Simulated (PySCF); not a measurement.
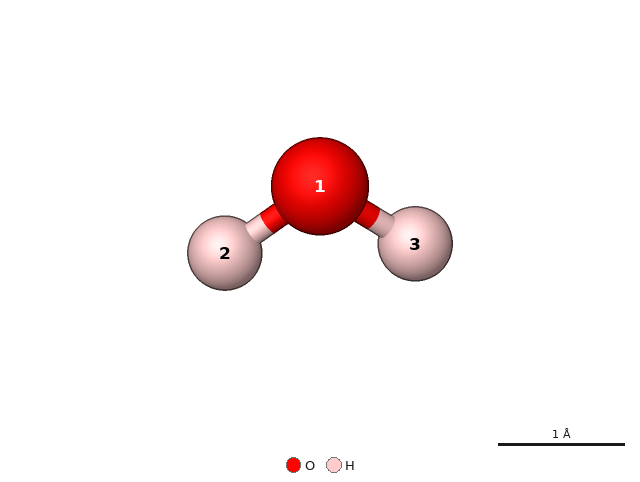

The atoms are numbered. The geometry was computed by an optimisation with PBE0-D4/def2-TZVP. No frequency run is at hand to confirm it as a minimum.

Give these bond angles: H2–O1–H3.

```csv
angle,degrees
H2–O1–H3,105.0
```

Timing: the PBE0-D4/def2-TZVP relaxation behind this (3 atoms in its input) needed 1.7 s of wall time on 4 threads of Arm Neoverse V2. The host was shared with other jobs.
